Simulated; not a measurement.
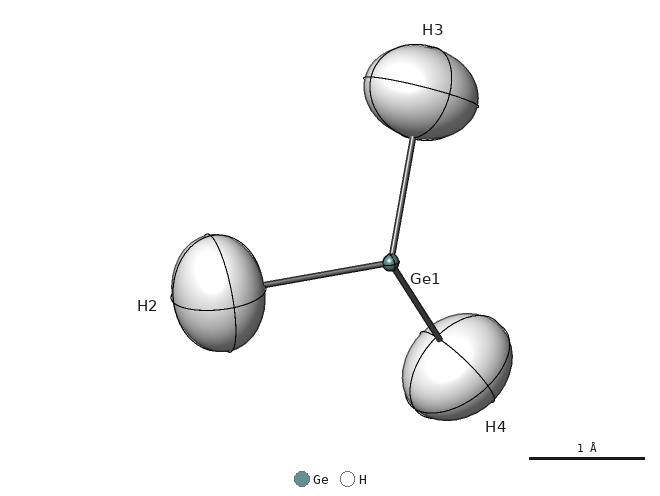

Displacement ellipsoids at the 50 % level, enlarged 3 times, from the internal vibrations of the free molecule (harmonic, no overall translation or rotation; no half-axis is drawn under 0.075 Å). Charge 0, doublet. Vibrations computed with UKS PBE0-D4/def2-TZVP. Temperature: 400 K.

Which atom has the largest mean-square displacement?

H2, H3, H4, with U_eq = 0.0103 Å².

List U_eq and the three principal root-mean-square amplitudes for each kind of atom.

| atom | U_eq (Å²) | rms amplitudes (Å) |
| --- | --- | --- |
| Ge1 | < 0.00001 | 0.003, 0.003, 0.004 |
| H2, H3, H4 | 0.0103 | 0.088, 0.102, 0.113 |

Cost: the PBE0-D4/def2-TZVP vibrational analysis behind this (4 atoms in its input) took 4.9 s of wall time on 4 threads of Arm Neoverse V1. The host was shared, and the program was a development build.
